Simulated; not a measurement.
**Molecular dynamics, with input and output: Si4PH13 (part 1 of 5)**

The run: molecular dynamics of Si4PH13. Method and program: RKS B3LYP/6-31G*.

It belongs to a series of runs on one base structure; here: dynamics from the highest image of the converged band.

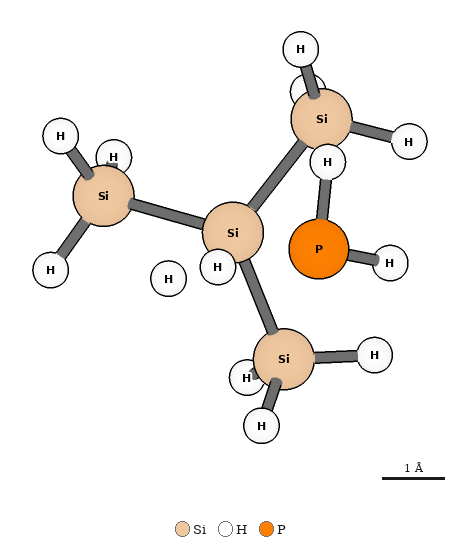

Fig. 1: The starting structure (ball-and-stick view, seen at a tilt). Bond lengths as drawn: H–P 1.42 Å, H–Si 1.49 to 1.50 Å and Si–Si 2.36 to 2.39 Å.

## Input
```yaml
crystal:
  periodic: [false, false, false]
  atoms:
    - { symbol: Si, position_ang: [0.00735, -0.308937, -0.183712] }
    - { symbol: H, position_ang: [-0.9285, -0.243907, 1.308005] }
    - { symbol: Si, position_ang: [2.203276, -0.200573, -1.11808] }
    - { symbol: H, position_ang: [2.748084, -1.555774, -1.392652] }
    - { symbol: H, position_ang: [2.143612, 0.573768, -2.395554] }
    - { symbol: H, position_ang: [3.112469, 0.518868, -0.186301] }
    - { symbol: Si, position_ang: [-0.89043, 1.891148, -0.429746] }
    - { symbol: H, position_ang: [-2.368619, 1.860304, -0.247572] }
    - { symbol: H, position_ang: [-0.313924, 2.792554, 0.607867] }
    - { symbol: H, position_ang: [-0.575218, 2.46143, -1.771674] }
    - { symbol: Si, position_ang: [-1.348208, -1.982069, -1.149064] }
    - { symbol: H, position_ang: [-2.220858, -2.57912, -0.104781] }
    - { symbol: H, position_ang: [-2.199683, -1.380508, -2.211359] }
    - { symbol: H, position_ang: [-0.49742, -3.037345, -1.757893] }
    - { symbol: P, position_ang: [1.115501, -2.161604, 1.815899] }
    - { symbol: H, position_ang: [1.417064, -2.996669, 0.704295] }
    - { symbol: H, position_ang: [2.340645, -1.437027, 1.771158] }
    - { symbol: H, position_ang: [-0.228442, -0.859543, 1.488665] }
basis:
  gaussian: { orbitals: "6-31G*" }
hamiltonian:
  xc: b3lyp
md:
  timestep: 0.5
  n_steps: 200
  ensemble: nve
  temperature: 300.0
  initial_velocities: maxwell_boltzmann
  seed: 9687
```

Hardware: 4 threads of Arm Neoverse V1, 24 GiB of memory available, shared host.

Launch command:
```bash
dft run input.yaml --threads 4 --pin off --max-ram 5120MiB --backend cpu --events-out ev --progress --plain --runs-dir out
```

## Output
```
Engine: dft, aarch64-unknown-linux-gnu
Functional definition: B3LYP
  parameter a0 = 0.2
  parameter ax = 0.72
  parameter ac = 0.81
  exchange = (1 - a0 - ax)*slater_x + ax*b88_x + a0*exact_x
  correlation = (1 - ac)*vwn_rpa_c + ac*lyp_c
1308 factors; integrals over basis functions are off by at most 7.8e-4 eV
mean field evaluation 1: about -41006.2996 eV, gradient 1.7e1 eV
mean field evaluation 2: about -41005.7464 eV, gradient 2.1e1 eV
mean field evaluation 4: about -41007.4975 eV, gradient 1.3e0 eV
mean field evaluation 8: about -41007.5225 eV, gradient 2.6e-2 eV
mean field evaluation 16: about -41007.5225 eV, gradient 3.7e-5 eV
mean field -41007.52247609 eV, -1506.9986550991 hartree, gradient 3.7e-5 eV, S^2 0.000000; 0 other end points of the search recorded, 0 dependent functions left out
the calculation of the forces begins
reference -41007.52283603 eV, -1506.9986683270 hartree; 42, 42 occupied and 79, 79 virtual orbitals, 1308 factors
md step     0: t =     0.00 fs  T =   300.0 K  F+E_penalty+E_count = -41007.52247609 eV  E_kin = 0.620448 eV  conserved = -41006.90202809 eV  (26 SCF iters)
these checks for a lower state are left out or cut short: starts, cluster_reference, orbital_swaps, neighbouring_geometries, increment
1308 factors; integrals over basis functions are off by at most 7.7e-4 eV
mean field -41007.51445825 eV, -1506.9983604491 hartree, gradient 1.1e-5 eV, S^2 0.000000; 0 other end points of the search recorded, 0 dependent functions left out
the calculation of the forces begins
reference -41007.51481805 eV, -1506.9983736713 hartree; 42, 42 occupied and 79, 79 virtual orbitals, 1308 factors
md step     1: t =     0.50 fs  T =   296.2 K  F+E_penalty+E_count = -41007.51445825 eV  E_kin = 0.612514 eV  conserved = -41006.90194446 eV  (31 SCF iters)
[... from here on the SCF iterations and repeated set-up lines of each step are left out, up to the last step ...]
md step     2: t =     1.00 fs  T =   285.1 K  F+E_penalty+E_count = -41007.49138173 eV  E_kin = 0.589659 eV  conserved = -41006.90172225 eV  (31 SCF iters)
md step     3: t =     1.50 fs  T =   268.5 K  F+E_penalty+E_count = -41007.45671537 eV  E_kin = 0.555321 eV  conserved = -41006.90139429 eV  (31 SCF iters)
md step     4: t =     2.00 fs  T =   248.8 K  F+E_penalty+E_count = -41007.41558692 eV  E_kin = 0.514572 eV  conserved = -41006.90101535 eV  (31 SCF iters)
md step     5: t =     2.50 fs  T =   228.8 K  F+E_penalty+E_count = -41007.37392219 eV  E_kin = 0.473269 eV  conserved = -41006.90065351 eV  (26 SCF iters)
md step     6: t =     3.00 fs  T =   211.3 K  F+E_penalty+E_count = -41007.33737816 eV  E_kin = 0.437002 eV  conserved = -41006.90037569 eV  (25 SCF iters)
md step     7: t =     3.50 fs  T =   198.3 K  F+E_penalty+E_count = -41007.31031107 eV  E_kin = 0.410084 eV  conserved = -41006.90022717 eV  (25 SCF iters)
md step     8: t =     4.00 fs  T =   190.9 K  F+E_penalty+E_count = -41007.29507224 eV  E_kin = 0.394854 eV  conserved = -41006.90021874 eV  (25 SCF iters)
md step     9: t =     4.50 fs  T =   189.3 K  F+E_penalty+E_count = -41007.29183860 eV  E_kin = 0.391515 eV  conserved = -41006.90032330 eV  (25 SCF iters)
md step    10: t =     5.00 fs  T =   192.7 K  F+E_penalty+E_count = -41007.29901978 eV  E_kin = 0.398533 eV  conserved = -41006.90048674 eV  (25 SCF iters)
md step    11: t =     5.50 fs  T =   199.9 K  F+E_penalty+E_count = -41007.31408903 eV  E_kin = 0.413444 eV  conserved = -41006.90064513 eV  (30 SCF iters)
md step    12: t =     6.00 fs  T =   209.8 K  F+E_penalty+E_count = -41007.33457882 eV  E_kin = 0.433836 eV  conserved = -41006.90074267 eV  (30 SCF iters)
md step    13: t =     6.50 fs  T =   221.6 K  F+E_penalty+E_count = -41007.35898083 eV  E_kin = 0.458240 eV  conserved = -41006.90074081 eV  (30 SCF iters)
md step    14: t =     7.00 fs  T =   235.4 K  F+E_penalty+E_count = -41007.38738339 eV  E_kin = 0.486759 eV  conserved = -41006.90062407 eV  (29 SCF iters)
md step    15: t =     7.50 fs  T =   252.1 K  F+E_penalty+E_count = -41007.42176114 eV  E_kin = 0.521357 eV  conserved = -41006.90040370 eV  (30 SCF iters)
md step    16: t =     8.00 fs  T =   273.6 K  F+E_penalty+E_count = -41007.46587028 eV  E_kin = 0.565748 eV  conserved = -41006.90012276 eV  (30 SCF iters)
md step    17: t =     8.50 fs  T =   302.1 K  F+E_penalty+E_count = -41007.52466444 eV  E_kin = 0.624801 eV  conserved = -41006.89986361 eV  (30 SCF iters)
md step    18: t =     9.00 fs  T =   340.1 K  F+E_penalty+E_count = -41007.60307936 eV  E_kin = 0.703308 eV  conserved = -41006.89977124 eV  (26 SCF iters)
md step    19: t =     9.50 fs  T =   388.7 K  F+E_penalty+E_count = -41007.70392898 eV  E_kin = 0.803862 eV  conserved = -41006.90006667 eV  (28 SCF iters)
md step    20: t =    10.00 fs  T =   446.6 K  F+E_penalty+E_count = -41007.82473810 eV  E_kin = 0.923702 eV  conserved = -41006.90103630 eV  (27 SCF iters)
md step    21: t =    10.50 fs  T =   508.1 K  F+E_penalty+E_count = -41007.95372556 eV  E_kin = 1.050765 eV  conserved = -41006.90296013 eV  (27 SCF iters)
md step    22: t =    11.00 fs  T =   561.0 K  F+E_penalty+E_count = -41008.06618779 eV  E_kin = 1.160285 eV  conserved = -41006.90590252 eV  (27 SCF iters)
md step    23: t =    11.50 fs  T =   587.6 K  F+E_penalty+E_count = -41008.12458718 eV  E_kin = 1.215276 eV  conserved = -41006.90931083 eV  (27 SCF iters)
md step    24: t =    12.00 fs  T =   569.0 K  F+E_penalty+E_count = -41008.08828537 eV  E_kin = 1.176767 eV  conserved = -41006.91151869 eV  (27 SCF iters)
md step    25: t =    12.50 fs  T =   497.6 K  F+E_penalty+E_count = -41007.93912756 eV  E_kin = 1.029214 eV  conserved = -41006.90991397 eV  (26 SCF iters)
md step    26: t =    13.00 fs  T =   394.0 K  F+E_penalty+E_count = -41007.71789078 eV  E_kin = 0.814775 eV  conserved = -41006.90311600 eV  (26 SCF iters)
md step    27: t =    13.50 fs  T =   310.8 K  F+E_penalty+E_count = -41007.53763352 eV  E_kin = 0.642881 eV  conserved = -41006.89475287 eV  (27 SCF iters)
md step    28: t =    14.00 fs  T =   306.1 K  F+E_penalty+E_count = -41007.52545811 eV  E_kin = 0.633059 eV  conserved = -41006.89239920 eV  (27 SCF iters)
md step    29: t =    14.50 fs  T =   395.3 K  F+E_penalty+E_count = -41007.71605526 eV  E_kin = 0.817479 eV  conserved = -41006.89857609 eV  (28 SCF iters)
md step    30: t =    15.00 fs  T =   536.9 K  F+E_penalty+E_count = -41008.01758292 eV  E_kin = 1.110408 eV  conserved = -41006.90717539 eV  (27 SCF iters)
md step    31: t =    15.50 fs  T =   668.9 K  F+E_penalty+E_count = -41008.29526264 eV  E_kin = 1.383433 eV  conserved = -41006.91182929 eV  (27 SCF iters)
md step    32: t =    16.00 fs  T =   751.1 K  F+E_penalty+E_count = -41008.46499661 eV  E_kin = 1.553333 eV  conserved = -41006.91166354 eV  (27 SCF iters)
md step    33: t =    16.50 fs  T =   776.0 K  F+E_penalty+E_count = -41008.51378083 eV  E_kin = 1.604814 eV  conserved = -41006.90896653 eV  (27 SCF iters)
md step    34: t =    17.00 fs  T =   756.7 K  F+E_penalty+E_count = -41008.47084418 eV  E_kin = 1.564983 eV  conserved = -41006.90586076 eV  (27 SCF iters)
md step    35: t =    17.50 fs  T =   712.3 K  F+E_penalty+E_count = -41008.37640146 eV  E_kin = 1.473055 eV  conserved = -41006.90334673 eV  (27 SCF iters)
md step    36: t =    18.00 fs  T =   659.3 K  F+E_penalty+E_count = -41008.26511895 eV  E_kin = 1.363476 eV  conserved = -41006.90164343 eV  (27 SCF iters)
md step    37: t =    18.50 fs  T =   609.6 K  F+E_penalty+E_count = -41008.16131324 eV  E_kin = 1.260671 eV  conserved = -41006.90064267 eV  (27 SCF iters)
md step    38: t =    19.00 fs  T =   570.3 K  F+E_penalty+E_count = -41008.07957654 eV  E_kin = 1.179413 eV  conserved = -41006.90016343 eV  (26 SCF iters)
md step    39: t =    19.50 fs  T =   544.9 K  F+E_penalty+E_count = -41008.02698503 eV  E_kin = 1.126954 eV  conserved = -41006.90003120 eV  (28 SCF iters)
md step    40: t =    20.00 fs  T =   534.5 K  F+E_penalty+E_count = -41008.00546217 eV  E_kin = 1.105364 eV  conserved = -41006.90009799 eV  (28 SCF iters)
md step    41: t =    20.50 fs  T =   538.5 K  F+E_penalty+E_count = -41008.01391124 eV  E_kin = 1.113669 eV  conserved = -41006.90024174 eV  (28 SCF iters)
md step    42: t =    21.00 fs  T =   555.9 K  F+E_penalty+E_count = -41008.04998721 eV  E_kin = 1.149603 eV  conserved = -41006.90038446 eV  (28 SCF iters)
md step    43: t =    21.50 fs  T =   585.5 K  F+E_penalty+E_count = -41008.11130120 eV  E_kin = 1.210805 eV  conserved = -41006.90049641 eV  (28 SCF iters)
md step    44: t =    22.00 fs  T =   626.3 K  F+E_penalty+E_count = -41008.19591603 eV  E_kin = 1.295315 eV  conserved = -41006.90060123 eV  (28 SCF iters)
md step    45: t =    22.50 fs  T =   677.5 K  F+E_penalty+E_count = -41008.30205506 eV  E_kin = 1.401282 eV  conserved = -41006.90077329 eV  (28 SCF iters)
md step    46: t =    23.00 fs  T =   737.8 K  F+E_penalty+E_count = -41008.42706091 eV  E_kin = 1.525931 eV  conserved = -41006.90112988 eV  (27 SCF iters)
md step    47: t =    23.50 fs  T =   804.5 K  F+E_penalty+E_count = -41008.56573783 eV  E_kin = 1.663924 eV  conserved = -41006.90181390 eV  (27 SCF iters)
md step    48: t =    24.00 fs  T =   873.0 K  F+E_penalty+E_count = -41008.70837624 eV  E_kin = 1.805425 eV  conserved = -41006.90295136 eV  (27 SCF iters)
md step    49: t =    24.50 fs  T =   935.4 K  F+E_penalty+E_count = -41008.83913680 eV  E_kin = 1.934573 eV  conserved = -41006.90456333 eV  (27 SCF iters)
md step    50: t =    25.00 fs  T =   981.5 K  F+E_penalty+E_count = -41008.93621068 eV  E_kin = 2.029818 eV  conserved = -41006.90639241 eV  (27 SCF iters)
md step    51: t =    25.50 fs  T =  1000.2 K  F+E_penalty+E_count = -41008.97621109 eV  E_kin = 2.068493 eV  conserved = -41006.90771838 eV  (27 SCF iters)
md step    52: t =    26.00 fs  T =   985.4 K  F+E_penalty+E_count = -41008.94527750 eV  E_kin = 2.037931 eV  conserved = -41006.90734672 eV  (27 SCF iters)
md step    53: t =    26.50 fs  T =   943.7 K  F+E_penalty+E_count = -41008.85604056 eV  E_kin = 1.951728 eV  conserved = -41006.90431241 eV  (27 SCF iters)
md step    54: t =    27.00 fs  T =   899.3 K  F+E_penalty+E_count = -41008.75928738 eV  E_kin = 1.859844 eV  conserved = -41006.89944336 eV  (27 SCF iters)
md step    55: t =    27.50 fs  T =   886.3 K  F+E_penalty+E_count = -41008.72907664 eV  E_kin = 1.833043 eV  conserved = -41006.89603384 eV  (27 SCF iters)
md step    56: t =    28.00 fs  T =   927.4 K  F+E_penalty+E_count = -41008.81518554 eV  E_kin = 1.917994 eV  conserved = -41006.89719159 eV  (27 SCF iters)
md step    57: t =    28.50 fs  T =  1014.6 K  F+E_penalty+E_count = -41009.00059542 eV  E_kin = 2.098431 eV  conserved = -41006.90216456 eV  (25 SCF iters)
md step    58: t =    29.00 fs  T =  1114.3 K  F+E_penalty+E_count = -41009.21180493 eV  E_kin = 2.304609 eV  conserved = -41006.90719569 eV  (27 SCF iters)
md step    59: t =    29.50 fs  T =  1190.2 K  F+E_penalty+E_count = -41009.37099286 eV  E_kin = 2.461450 eV  conserved = -41006.90954322 eV  (27 SCF iters)
md step    60: t =    30.00 fs  T =  1222.3 K  F+E_penalty+E_count = -41009.43688491 eV  E_kin = 2.527830 eV  conserved = -41006.90905507 eV  (27 SCF iters)
md step    61: t =    30.50 fs  T =  1210.3 K  F+E_penalty+E_count = -41009.41008313 eV  E_kin = 2.503139 eV  conserved = -41006.90694371 eV  (27 SCF iters)
md step    62: t =    31.00 fs  T =  1166.6 K  F+E_penalty+E_count = -41009.31716199 eV  E_kin = 2.412725 eV  conserved = -41006.90443694 eV  (27 SCF iters)
md step    63: t =    31.50 fs  T =  1107.4 K  F+E_penalty+E_count = -41009.19268391 eV  E_kin = 2.290368 eV  conserved = -41006.90231563 eV  (27 SCF iters)
md step    64: t =    32.00 fs  T =  1047.4 K  F+E_penalty+E_count = -41009.06706098 eV  E_kin = 2.166144 eV  conserved = -41006.90091675 eV  (27 SCF iters)
md step    65: t =    32.50 fs  T =   996.3 K  F+E_penalty+E_count = -41008.96083628 eV  E_kin = 2.060576 eV  conserved = -41006.90026020 eV  (27 SCF iters)
md step    66: t =    33.00 fs  T =   959.2 K  F+E_penalty+E_count = -41008.88388716 eV  E_kin = 1.983724 eV  conserved = -41006.90016325 eV  (27 SCF iters)
md step    67: t =    33.50 fs  T =   936.8 K  F+E_penalty+E_count = -41008.83776830 eV  E_kin = 1.937393 eV  conserved = -41006.90037557 eV  (27 SCF iters)
md step    68: t =    34.00 fs  T =   927.7 K  F+E_penalty+E_count = -41008.81923167 eV  E_kin = 1.918546 eV  conserved = -41006.90068530 eV  (27 SCF iters)
md step    69: t =    34.50 fs  T =   929.5 K  F+E_penalty+E_count = -41008.82333648 eV  E_kin = 1.922369 eV  conserved = -41006.90096748 eV  (27 SCF iters)
md step    70: t =    35.00 fs  T =   940.1 K  F+E_penalty+E_count = -41008.84540621 eV  E_kin = 1.944240 eV  conserved = -41006.90116658 eV  (27 SCF iters)
md step    71: t =    35.50 fs  T =   957.7 K  F+E_penalty+E_count = -41008.88192862 eV  E_kin = 1.980651 eV  conserved = -41006.90127731 eV  (27 SCF iters)
md step    72: t =    36.00 fs  T =   981.3 K  F+E_penalty+E_count = -41008.93074595 eV  E_kin = 2.029431 eV  conserved = -41006.90131532 eV  (27 SCF iters)
md step    73: t =    36.50 fs  T =  1010.3 K  F+E_penalty+E_count = -41008.99085888 eV  E_kin = 2.089543 eV  conserved = -41006.90131625 eV  (27 SCF iters)
md step    74: t =    37.00 fs  T =  1044.7 K  F+E_penalty+E_count = -41009.06191853 eV  E_kin = 2.160580 eV  conserved = -41006.90133850 eV  (27 SCF iters)
md step    75: t =    37.50 fs  T =  1084.0 K  F+E_penalty+E_count = -41009.14339249 eV  E_kin = 2.241929 eV  conserved = -41006.90146358 eV  (27 SCF iters)
md step    76: t =    38.00 fs  T =  1127.4 K  F+E_penalty+E_count = -41009.23338882 eV  E_kin = 2.331592 eV  conserved = -41006.90179704 eV  (25 SCF iters)
md step    77: t =    38.50 fs  T =  1172.4 K  F+E_penalty+E_count = -41009.32715255 eV  E_kin = 2.424687 eV  conserved = -41006.90246592 eV  (27 SCF iters)
md step    78: t =    39.00 fs  T =  1214.5 K  F+E_penalty+E_count = -41009.41538244 eV  E_kin = 2.511803 eV  conserved = -41006.90357964 eV  (27 SCF iters)
md step    79: t =    39.50 fs  T =  1246.4 K  F+E_penalty+E_count = -41009.48296527 eV  E_kin = 2.577820 eV  conserved = -41006.90514513 eV  (27 SCF iters)
md step    80: t =    40.00 fs  T =  1258.4 K  F+E_penalty+E_count = -41009.50952693 eV  E_kin = 2.602644 eV  conserved = -41006.90688281 eV  (27 SCF iters)
md step    81: t =    40.50 fs  T =  1240.9 K  F+E_penalty+E_count = -41009.47443509 eV  E_kin = 2.566433 eV  conserved = -41006.90800226 eV  (27 SCF iters)
md step    82: t =    41.00 fs  T =  1190.4 K  F+E_penalty+E_count = -41009.36914781 eV  E_kin = 2.461950 eV  conserved = -41006.90719767 eV  (27 SCF iters)
md step    83: t =    41.50 fs  T =  1118.0 K  F+E_penalty+E_count = -41009.21569131 eV  E_kin = 2.312195 eV  conserved = -41006.90349658 eV  (27 SCF iters)
md step    84: t =    42.00 fs  T =  1054.0 K  F+E_penalty+E_count = -41009.07780598 eV  E_kin = 2.179763 eV  conserved = -41006.89804312 eV  (27 SCF iters)
md step    85: t =    42.50 fs  T =  1037.5 K  F+E_penalty+E_count = -41009.04048397 eV  E_kin = 2.145791 eV  conserved = -41006.89469259 eV  (27 SCF iters)
md step    86: t =    43.00 fs  T =  1091.3 K  F+E_penalty+E_count = -41009.15373068 eV  E_kin = 2.257053 eV  conserved = -41006.89667768 eV  (27 SCF iters)
md step    87: t =    43.50 fs  T =  1201.7 K  F+E_penalty+E_count = -41009.38787478 eV  E_kin = 2.485229 eV  conserved = -41006.90264577 eV  (27 SCF iters)
md step    88: t =    44.00 fs  T =  1326.8 K  F+E_penalty+E_count = -41009.65232605 eV  E_kin = 2.744079 eV  conserved = -41006.90824712 eV  (27 SCF iters)
md step    89: t =    44.50 fs  T =  1424.7 K  F+E_penalty+E_count = -41009.85722622 eV  E_kin = 2.946542 eV  conserved = -41006.91068446 eV  (27 SCF iters)
md step    90: t =    45.00 fs  T =  1473.1 K  F+E_penalty+E_count = -41009.95667145 eV  E_kin = 3.046652 eV  conserved = -41006.91001912 eV  (27 SCF iters)
md step    91: t =    45.50 fs  T =  1471.9 K  F+E_penalty+E_count = -41009.95172288 eV  E_kin = 3.044107 eV  conserved = -41006.90761540 eV  (27 SCF iters)
md step    92: t =    46.00 fs  T =  1434.8 K  F+E_penalty+E_count = -41009.87214912 eV  E_kin = 2.967377 eV  conserved = -41006.90477184 eV  (27 SCF iters)
md step    93: t =    46.50 fs  T =  1380.3 K  F+E_penalty+E_count = -41009.75692965 eV  E_kin = 2.854581 eV  conserved = -41006.90234906 eV  (27 SCF iters)
md step    94: t =    47.00 fs  T =  1324.8 K  F+E_penalty+E_count = -41009.64058513 eV  E_kin = 2.739800 eV  conserved = -41006.90078519 eV  (27 SCF iters)
md step    95: t =    47.50 fs  T =  1279.3 K  F+E_penalty+E_count = -41009.54584689 eV  E_kin = 2.645698 eV  conserved = -41006.90014866 eV  (25 SCF iters)
md step    96: t =    48.00 fs  T =  1248.4 K  F+E_penalty+E_count = -41009.48205231 eV  E_kin = 2.581836 eV  conserved = -41006.90021583 eV  (27 SCF iters)
md step    97: t =    48.50 fs  T =  1231.7 K  F+E_penalty+E_count = -41009.44804563 eV  E_kin = 2.547413 eV  conserved = -41006.90063259 eV  (27 SCF iters)
md step    98: t =    49.00 fs  T =  1226.3 K  F+E_penalty+E_count = -41009.43720225 eV  E_kin = 2.536110 eV  conserved = -41006.90109226 eV  (28 SCF iters)
md step    99: t =    49.50 fs  T =  1228.4 K  F+E_penalty+E_count = -41009.44197421 eV  E_kin = 2.540548 eV  conserved = -41006.90142634 eV  (28 SCF iters)
md step   100: t =    50.00 fs  T =  1235.4 K  F+E_penalty+E_count = -41009.45654287 eV  E_kin = 2.554950 eV  conserved = -41006.90159239 eV  (28 SCF iters)
md step   101: t =    50.50 fs  T =  1245.6 K  F+E_penalty+E_count = -41009.47762367 eV  E_kin = 2.576006 eV  conserved = -41006.90161738 eV  (28 SCF iters)
md step   102: t =    51.00 fs  T =  1258.4 K  F+E_penalty+E_count = -41009.50417913 eV  E_kin = 2.602629 eV  conserved = -41006.90155006 eV  (28 SCF iters)
md step   103: t =    51.50 fs  T =  1274.2 K  F+E_penalty+E_count = -41009.53672837 eV  E_kin = 2.635286 eV  conserved = -41006.90144202 eV  (28 SCF iters)
md step   104: t =    52.00 fs  T =  1293.5 K  F+E_penalty+E_count = -41009.57657303 eV  E_kin = 2.675225 eV  conserved = -41006.90134820 eV  (28 SCF iters)
md step   105: t =    52.50 fs  T =  1316.9 K  F+E_penalty+E_count = -41009.62497798 eV  E_kin = 2.723650 eV  conserved = -41006.90132778 eV  (28 SCF iters)
md step   106: t =    53.00 fs  T =  1344.6 K  F+E_penalty+E_count = -41009.68225519 eV  E_kin = 2.780798 eV  conserved = -41006.90145682 eV  (28 SCF iters)
md step   107: t =    53.50 fs  T =  1375.5 K  F+E_penalty+E_count = -41009.74665011 eV  E_kin = 2.844823 eV  conserved = -41006.90182723 eV  (27 SCF iters)
md step   108: t =    54.00 fs  T =  1407.3 K  F+E_penalty+E_count = -41009.81303919 eV  E_kin = 2.910494 eV  conserved = -41006.90254563 eV  (27 SCF iters)
```

Time and hardware: the B3LYP/6-31G* dynamics run behind this (18 atoms in its input) took 11 min on 4 threads of Arm Neoverse V1. The machine was shared, and the program was a development build.
